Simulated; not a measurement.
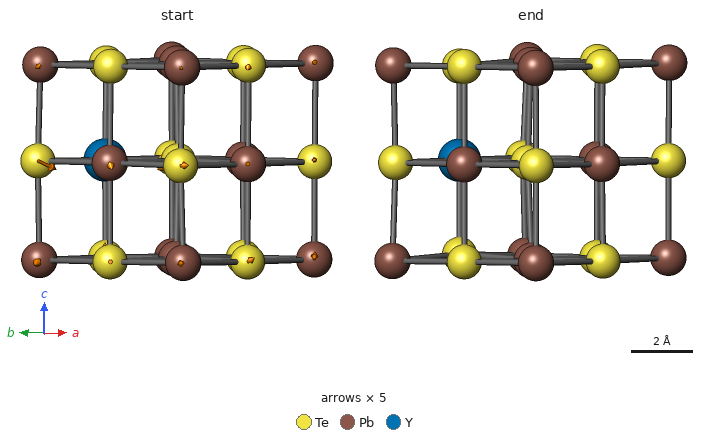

The structure of a defect cell of composition Te32Pb30Y2 before (left) and after (right) a relaxation, at one scale. The orange arrows give the displacements, magnified 5 times.

The picture is a ball-and-stick view of the atoms within 5.8 Å of the atom that moves most (axes of the cell of the calculation (origin shifted)), seen from a free direction.

The atoms of the start lie slightly off their symmetric places, so part of the fall in energy undoes that.

Method: DFT, PBEsol, PAW, plane waves. (plane-wave cutoff 420 eV; k-point mesh 1 × 1 × 1; mesh shifted by (0.25, 0.25, 0.25); no spin polarisation; atoms relaxed in a fixed cell; force threshold 0.03 eV/Å; at most 80 steps)

Q: What changed between the two?

A: A Te atom moves most: 0.17 Å along [−1 3 −1]. By element the largest moves are Te 0.17 Å, Pb 0.11 Å, Y 0.03 Å. The cell stays as it was. Near-neighbour distances that change, for instance: Te–Y 3.281 → 3.102 Å, Te–Y 3.260 → 3.103 Å, Pb–Te 3.195 → 3.323 Å, Te–Y 3.209 → 3.104 Å. Bond angles that change, for instance: Pb–Te–Y 88.3° → 93.1°, Pb–Te–Pb 91.7° → 87.5°, Pb–Te–Y 89.0° → 93.1°. After 3 accepted moves (4 points after the start) the energy has fallen by 0.615 eV per cell of the calculation. The largest force component goes from 0.74 to 0.022 eV/Å. 1 step only repeated the SCF at the same geometry.

Time and hardware: the run behind this (64 atoms in its input, 3 SCF iterations) needed 10 s on one NVIDIA H100 GPU, with 4 threads of AMD EPYC 7R13. The command was `dft run in.yaml --threads 4 --pin off --max-ram 42750MiB --runs-dir r --events-out ev --progress --plain --backend cuda --devices 0, --max-vram 37GiB`. The host was shared, and the program was a development build.
